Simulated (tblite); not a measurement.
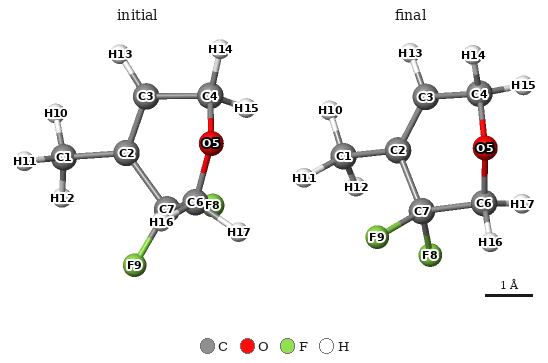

The structure of C$_{6}$H$_{8}$F$_{2}$O before (left) and after (right) a relaxation, at one scale.

Style: ball-and-stick. Shown at a tilt.

Level of theory: tblite 0.8.0, GFN2-xTB geometry optimisation, gas phase. 

Question: What changed between the two?

Answer: The atom that moves furthest after the best rigid fit is F8 (1.64 Å). By element the largest moves are F 1.64 Å, H 1.30 Å, C 0.54 Å, O 0.15 Å. Some distances before and after: O5–C6 1.353 → 1.398 Å, C7–F8 1.410 → 1.372 Å, C6–C7 1.497 → 1.534 Å, C1–H11 1.120 → 1.089 Å. Among the angles between lasting bonds that change: C2–C3–C4 114.6° → 123.1°, C1–C2–C3 117.6° → 125.3°, O5–C4–H14 113.1° → 105.6°. Groups turn about C6–C7 by about 80°, O5–C6 by about 55°, C2–C7 by about 50°. The energy falls by 63.3 kJ/mol in 122 geometry steps. The run took 1.2 s on 1 thread of Arm Neoverse N1, on a shared host.
